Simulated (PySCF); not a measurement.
# C4H4Br2N4Pr (+2): ligand-field states

Aim: compute the ligand-field states of C4H4Br2N4Pr (+2).

Programs: PySCF 2.14.0, with routines of our own; each step states its level. All values are computed. Atoms count from 0.

## (1) The system as given

15 atoms, charge 2, states of the metal's open shell are computed; geometry from: model geometry, bond lengths from ionic radii.

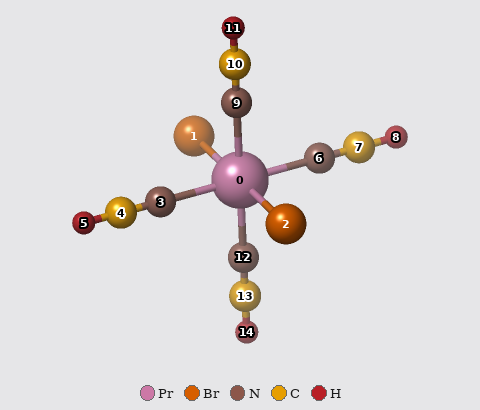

The starting geometry (praseodymium pink, bromine orange, nitrogen brown, carbon amber, hydrogen red); sticks join atoms by distance alone.

## (2) Ligand-field states: state-averaged CASSCF

The job: settings as JSON, then the geometry in Å.

```
{"job": {"kind": "lf", "basis": {"metal": "x2c-TZVPall", "ligand": "x2c-SVPall"}, "nevpt": true}, "charge": 2, "metal": "Pr", "open_shell": "f1"}
Pr     0.000000     0.000000     0.000000
Br     0.000000     0.000000     2.710000
Br     0.000000     0.000000    -2.710000
N      2.310000     0.000000     0.000000
C      3.460000     0.000000     0.000000
H      4.540000     0.000000     0.000000
N     -2.310000     0.000000     0.000000
C     -3.460000     0.000000     0.000000
H     -4.540000     0.000000     0.000000
N      0.000000     2.310000     0.000000
C      0.000000     3.460000     0.000000
H      0.000000     4.540000     0.000000
N     -0.000000    -2.310000     0.000000
C     -0.000000    -3.460000     0.000000
H     -0.000000    -4.540000     0.000000
```

Level: state-averaged CASSCF of the metal f shell, SC-NEVPT2 on the averaged canonical orbitals, state-interaction spin-orbit coupling.

Launch:

```console
$ OMP_NUM_THREADS=1 python lf_run.py task.json out
```

The driver reads the jobs from task.json and runs them one after another.

The program printed:

```text
basis functions 300, electrons 183, active (1e, 7o)
stage 1: DIIS on the effective Fock matrix, level shift 0.30
cycle   1  E = -14807.1020269196  dE = -1.481e+04  max|g| = 4.486e+00
cycle   2  E = -14808.4454372125  dE = -1.343e+00  max|g| = 2.409e+00
cycle   3  E = -14811.6100824132  dE = -3.165e+00  max|g| = 1.200e+00
cycle   4  E = -14808.6506405457  dE =  2.959e+00  max|g| = 4.073e+00
cycle   5  E = -14805.4244982563  dE =  3.226e+00  max|g| = 4.396e+00
cycle   6  E = -14802.4057319720  dE =  3.019e+00  max|g| = 2.960e+00
cycle   7  E = -14802.0124442635  dE =  3.933e-01  max|g| = 3.201e+00
cycle   8  E = -14810.7028965755  dE = -8.690e+00  max|g| = 2.633e+00
cycle   9  E = -14812.2730141929  dE = -1.570e+00  max|g| = 3.564e-01
cycle  10  E = -14812.3369791818  dE = -6.396e-02  max|g| = 2.572e-01
cycle  11  E = -14809.3173132591  dE =  3.020e+00  max|g| = 3.755e+00
cycle  12  E = -14804.1189013553  dE =  5.198e+00  max|g| = 5.590e+00
cycle  13  E = -14801.5384128276  dE =  2.580e+00  max|g| = 5.518e+00
cycle  14  E = -14799.8024951068  dE =  1.736e+00  max|g| = 7.469e+00
cycle  15  E = -14798.2017195636  dE =  1.601e+00  max|g| = 8.140e+00
stage 2: quasi-Newton rotations from the point of smallest gradient
cycle  17  E = -14812.4292670705  dE = -9.229e-02  max|g| = 2.433e-01
cycle  18  E = -14812.4829851164  dE = -5.372e-02  max|g| = 6.646e-02
cycle  19  E = -14812.4902965979  dE = -7.311e-03  max|g| = 5.615e-02
cycle  20  E = -14812.4923325943  dE = -2.036e-03  max|g| = 5.038e-02
cycle  21  E = -14812.4939283278  dE = -1.596e-03  max|g| = 1.479e-02
cycle  22  E = -14812.4943674685  dE = -4.391e-04  max|g| = 4.730e-03
cycle  23  E = -14812.4944001153  dE = -3.265e-05  max|g| = 2.045e-03
cycle  24  E = -14812.4944063103  dE = -6.195e-06  max|g| = 7.436e-04
cycle  25  E = -14812.4944070589  dE = -7.486e-07  max|g| = 2.678e-04
cycle  26  E = -14812.4944071731  dE = -1.142e-07  max|g| = 1.128e-04
cycle  27  E = -14812.4944071965  dE = -2.337e-08  max|g| = 5.453e-05
cycle  28  E = -14812.4944072009  dE = -4.413e-09  max|g| = 3.687e-05
cycle  29  E = -14812.4944072025  dE = -1.630e-09  max|g| = 1.087e-05
cycle  30  E = -14812.4944072028  dE = -2.638e-10  max|g| = 2.959e-06
converged average energy = -14812.4944072028

 mult deg   label        CASSCF/cm-1   NEVPT2/cm-1
   2   1   2B1u                0.0           0.0
   2   1   2B2u              485.4         426.9
   2   2   2Eu               598.8         632.5
   2   2   2Eu              2369.2        2834.1
   2   1   2A2u             2816.1        3696.2

spin-orbit levels / cm-1
      0.00  x2  2B1u 0.52 2Eu 0.37 2B2u 0.11
    807.39  x2  2B2u 0.47 2Eu 0.35 2Eu 0.16
   2031.04  x2  2Eu 0.61 2Eu 0.24 2A2u 0.15
   2984.33  x2  2B1u 0.45 2B2u 0.32 2Eu 0.23
   4222.12  x2  2Eu 0.46 2Eu 0.38 2A2u 0.16
   4910.24  x2  2Eu 0.84 2B2u 0.11 2Eu 0.04
   5995.53  x2  2A2u 0.69 2Eu 0.31
```

It took 2.8 min on 1 thread of Arm Neoverse V2, shared host; peak memory 0.69 GiB.

Warnings kept with the result: spin Hamiltonian not valid, low-lying orbital states.

From this job:

```csv
quantity,value
spin-orbit constant ζ,862 cm⁻¹
```

Powder susceptibility:

| T (K) | χT (cm³ K/mol) | μ(eff) |
| --- | --- | --- |
| 2 | 0.161 | 1.14 |
| 5 | 0.163 | 1.14 |
| 10 | 0.167 | 1.16 |
| 20 | 0.174 | 1.18 |
| 30 | 0.181 | 1.21 |
| 50 | 0.196 | 1.25 |
| 75 | 0.214 | 1.31 |
| 100 | 0.233 | 1.36 |
| 150 | 0.269 | 1.47 |
| 200 | 0.305 | 1.56 |
| 250 | 0.340 | 1.65 |
| 300 | 0.374 | 1.73 |

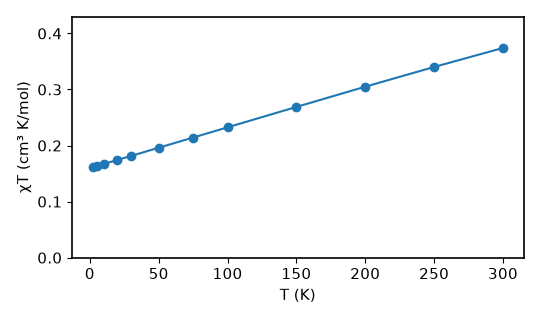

χT against temperature.

## (3) Ligand-field states: state-averaged CASSCF (freeze False)

The job, as its differences from that of step 2:

```diff
@@ -1,2 +1,2 @@
-{"job": {"kind": "lf", "basis": {"metal": "x2c-TZVPall", "ligand": "x2c-SVPall"}, "nevpt": true}, "charge": 2, "metal": "Pr", "open_shell": "f1"}
+{"job": {"kind": "lf", "basis": {"metal": "x2c-TZVPall", "ligand": "x2c-SVPall"}, "nevpt": true, "freeze": false}, "charge": 2, "metal": "Pr", "open_shell": "f1"}
 Pr     0.000000     0.000000     0.000000
```

With the program's defaults for keys left out, this is: state-averaged CASSCF of the metal f shell, SC-NEVPT2 on the averaged canonical orbitals, state-interaction spin-orbit coupling.

The program printed:

```text
basis functions 300, electrons 183, active (1e, 7o)
stage 1: DIIS on the effective Fock matrix, level shift 0.30
cycle   1  E = -14807.1020269196  dE = -1.481e+04  max|g| = 4.486e+00
cycle   2  E = -14808.4454372125  dE = -1.343e+00  max|g| = 2.409e+00
cycle   3  E = -14811.6100824132  dE = -3.165e+00  max|g| = 1.200e+00
cycle   4  E = -14808.6506405457  dE =  2.959e+00  max|g| = 4.073e+00
cycle   5  E = -14805.4244982562  dE =  3.226e+00  max|g| = 4.396e+00
cycle   6  E = -14802.4057319721  dE =  3.019e+00  max|g| = 2.986e+00
cycle   7  E = -14802.0124442634  dE =  3.933e-01  max|g| = 3.201e+00
cycle   8  E = -14810.7028965754  dE = -8.690e+00  max|g| = 2.633e+00
cycle   9  E = -14812.2730141929  dE = -1.570e+00  max|g| = 3.564e-01
cycle  10  E = -14812.3369791818  dE = -6.396e-02  max|g| = 2.572e-01
cycle  11  E = -14809.3173132593  dE =  3.020e+00  max|g| = 3.755e+00
cycle  12  E = -14804.1189013553  dE =  5.198e+00  max|g| = 5.590e+00
cycle  13  E = -14801.5384128277  dE =  2.580e+00  max|g| = 5.518e+00
cycle  14  E = -14799.8024956770  dE =  1.736e+00  max|g| = 7.469e+00
cycle  15  E = -14798.2022268669  dE =  1.600e+00  max|g| = 8.140e+00
stage 2: quasi-Newton rotations from the point of smallest gradient
cycle  17  E = -14812.4292670705  dE = -9.229e-02  max|g| = 2.433e-01
cycle  18  E = -14812.4829851164  dE = -5.372e-02  max|g| = 6.646e-02
cycle  19  E = -14812.4902965979  dE = -7.311e-03  max|g| = 5.615e-02
cycle  20  E = -14812.4923325943  dE = -2.036e-03  max|g| = 5.038e-02
cycle  21  E = -14812.4939283278  dE = -1.596e-03  max|g| = 1.479e-02
cycle  22  E = -14812.4943674685  dE = -4.391e-04  max|g| = 4.730e-03
cycle  23  E = -14812.4944001154  dE = -3.265e-05  max|g| = 2.045e-03
cycle  24  E = -14812.4944063103  dE = -6.195e-06  max|g| = 7.436e-04
cycle  25  E = -14812.4944070589  dE = -7.486e-07  max|g| = 2.678e-04
cycle  26  E = -14812.4944071731  dE = -1.142e-07  max|g| = 1.128e-04
cycle  27  E = -14812.4944071965  dE = -2.337e-08  max|g| = 5.575e-05
cycle  28  E = -14812.4944072009  dE = -4.417e-09  max|g| = 3.687e-05
cycle  29  E = -14812.4944072025  dE = -1.628e-09  max|g| = 1.087e-05
cycle  30  E = -14812.4944072028  dE = -2.674e-10  max|g| = 2.959e-06
converged average energy = -14812.4944072028

 mult deg   label        CASSCF/cm-1   NEVPT2/cm-1
   2   1   2B1u                0.0           0.0
   2   1   2B2u              485.4         384.3
   2   2   2Eu               598.8         578.9
   2   2   2Eu              2369.2        2758.1
   2   1   2A2u             2816.1        3478.6

spin-orbit levels / cm-1
      0.00  x2  2B1u 0.51 2Eu 0.38 2B2u 0.11
    781.71  x2  2B2u 0.47 2Eu 0.35 2Eu 0.16
   1971.04  x2  2Eu 0.59 2Eu 0.24 2A2u 0.17
   2983.51  x2  2B1u 0.46 2B2u 0.31 2Eu 0.23
   4156.56  x2  2Eu 0.43 2Eu 0.40 2A2u 0.17
   4864.67  x2  2Eu 0.84 2B2u 0.11 2Eu 0.04
   5848.89  x2  2A2u 0.66 2Eu 0.33
```

Wall time 2.8 min (1 thread of Arm Neoverse V2, shared host); peak memory 0.93 GiB.

Warnings kept with the result: spin Hamiltonian not valid, low-lying orbital states.

In short:

```csv
quantity,value
spin-orbit constant ζ,862 cm⁻¹
```

Powder susceptibility:

```csv
T (K),χT (cm³ K/mol),μ(eff)
2,0.167,1.16
20,0.181,1.20
100,0.240,1.39
300,0.384,1.75
```

## (4) Ligand-field states: state-averaged CASSCF (squeeze 0.6)

The job, as its differences from that of step 3:

```diff
@@ -1,4 +1,4 @@
-{"job": {"kind": "lf", "basis": {"metal": "x2c-TZVPall", "ligand": "x2c-SVPall"}, "nevpt": true, "freeze": false}, "charge": 2, "metal": "Pr", "open_shell": "f1"}
+{"job": {"kind": "lf", "basis": {"metal": "x2c-TZVPall", "ligand": "x2c-SVPall"}, "nevpt": true, "max_cycle": 50}, "charge": 2, "metal": "Pr", "open_shell": "f1"}
 Pr     0.000000     0.000000     0.000000
-Br     0.000000     0.000000     2.710000
+Br     0.000000     0.000000     1.626000
 Br     0.000000     0.000000    -2.710000
```

Level: state-averaged CASSCF of the metal f shell, SC-NEVPT2 on the averaged canonical orbitals, state-interaction spin-orbit coupling.

The program printed:

```text
basis functions 300, electrons 183, active (1e, 7o)
stage 1: DIIS on the effective Fock matrix, level shift 0.30
cycle   1  E = -14796.6547625207  dE = -1.480e+04  max|g| = 6.523e+00
cycle   2  E = -14775.3070258003  dE =  2.135e+01  max|g| = 4.633e+00
cycle   3  E = -14631.2601645989  dE =  1.440e+02  max|g| = 1.019e+01
cycle   4  E = -14802.4018510785  dE = -1.711e+02  max|g| = 3.283e+00
cycle   5  E = -14810.1163161375  dE = -7.714e+00  max|g| = 6.806e-01
cycle   6  E = -14810.7933199734  dE = -6.770e-01  max|g| = 3.860e-01
cycle   7  E = -14810.9807937923  dE = -1.875e-01  max|g| = 1.707e-01
cycle   8  E = -14810.7807616930  dE =  2.000e-01  max|g| = 5.932e-01
cycle   9  E = -14810.5751192694  dE =  2.056e-01  max|g| = 7.937e-01
cycle  10  E = -14810.5001173263  dE =  7.500e-02  max|g| = 1.010e+00
cycle  11  E = -14810.4779091751  dE =  2.221e-02  max|g| = 1.089e+00
cycle  12  E = -14810.4519485650  dE =  2.596e-02  max|g| = 1.180e+00
cycle  13  E = -14810.3216619562  dE =  1.303e-01  max|g| = 1.327e+00
cycle  14  E = -14810.0795311327  dE =  2.421e-01  max|g| = 1.385e+00
cycle  15  E = -14809.8701204405  dE =  2.094e-01  max|g| = 1.237e+00
stage 2: quasi-Newton rotations from the point of smallest gradient
cycle  17  E = -14811.0331517704  dE = -5.236e-02  max|g| = 9.244e-02
cycle  18  E = -14811.0491929442  dE = -1.604e-02  max|g| = 4.879e-02
cycle  19  E = -14811.0549045086  dE = -5.712e-03  max|g| = 2.219e-02
cycle  20  E = -14811.0578996224  dE = -2.995e-03  max|g| = 1.591e-02
cycle  21  E = -14811.0593392428  dE = -1.440e-03  max|g| = 1.110e-02
cycle  22  E = -14811.0600477915  dE = -7.085e-04  max|g| = 7.475e-03
cycle  23  E = -14811.0605212114  dE = -4.734e-04  max|g| = 6.589e-03
cycle  24  E = -14811.0612267644  dE = -7.056e-04  max|g| = 1.041e-02
cycle  25  E = -14811.0621178632  dE = -8.911e-04  max|g| = 3.567e-02
cycle  27  E = -14811.0646174286  dE = -2.500e-03  max|g| = 3.339e-02
[... 10 cycles left out ...]
cycle  41  E = -14811.5572456945  dE = -6.007e-03  max|g| = 4.552e-02
cycle  42  E = -14811.5617074597  dE = -4.462e-03  max|g| = 2.318e-02
cycle  43  E = -14811.5646063861  dE = -2.899e-03  max|g| = 1.742e-02
cycle  44  E = -14811.5660043339  dE = -1.398e-03  max|g| = 7.870e-03
cycle  45  E = -14811.5662374434  dE = -2.331e-04  max|g| = 3.784e-03
cycle  46  E = -14811.5662903688  dE = -5.293e-05  max|g| = 2.521e-03
cycle  47  E = -14811.5663175458  dE = -2.718e-05  max|g| = 1.604e-03
cycle  48  E = -14811.5663255441  dE = -7.998e-06  max|g| = 8.922e-04
cycle  49  E = -14811.5663278286  dE = -2.285e-06  max|g| = 4.511e-04
cycle  50  E = -14811.5663287630  dE = -9.344e-07  max|g| = 1.840e-04
not converged, last average energy = -14811.5663287630

 mult deg   label        CASSCF/cm-1   NEVPT2/cm-1
   2   1   2B2                 0.0           0.0
   2   1   2B1               547.5         826.3
   2   1   2T2              5826.9        6249.3
   2   1   2T2              5829.6        6252.1
   2   1   2T1              8109.6        8456.6
   2   1   2T1              8118.9        8461.4
   2   1   2A1             19187.2       14623.9

spin-orbit levels / cm-1
      0.00  x2  2B2 0.73 2B1 0.25
   1718.90  x2  2B1 0.72 2B2 0.24
   6154.21  x2  2T2 0.46 2T2 0.46 2B2 0.03
   7289.50  x2  2T2 0.42 2T2 0.42 2T1 0.07
   9360.05  x2  2T1 0.56 2T1 0.29 2T2 0.08
   9373.12  x2  2T1 0.60 2T1 0.33 2T2 0.03
  15334.61  x2  2A1 0.99
```

It took 3.8 min on 1 thread of Arm Neoverse V2, shared host; peak memory 0.73 GiB.

Diagnosis: The run did not converge. Numbers from the part that failed are no properties of the molecule.

## (5) The runs side by side

From the NEVPT2 states (cm⁻¹; the spread is that of the fitted one-electron ligand-field levels):

```csv
step,setting,ground state,next state,orbital spread,ζ,"μ(eff), 300 K"
2,as given,2B1u,2B2u at 427,3696,862,1.73
3,freeze False,2B1u,2B2u at 384,3479,862,1.75
```

## (6) Summary of results

```
                                                                 quantity                               value
                    spin-orbit constant ζ (step 2, state-averaged CASSCF)                            862 cm⁻¹
ground multiplicity, μ(eff) at 300 K (step 2, 6 donors at 2.31 to 2.71 Å)                          2, 1.73 μB
ground multiplicity, μ(eff) at 300 K (step 3, 6 donors at 2.31 to 2.71 Å)                          2, 1.75 μB
                                                                     runs  1 failed, 0 ended on unsound input
```

In words: In step 2, χT goes from 0.16 at 2 K to 0.37 cm³ K/mol at 300 K, as higher levels fill or mix in. The spread of the ligand-field levels runs from 3479 cm⁻¹ (freeze False) to 3696 cm⁻¹ (as given); μ(eff) at 300 K: 1.73 to 1.75 μB.
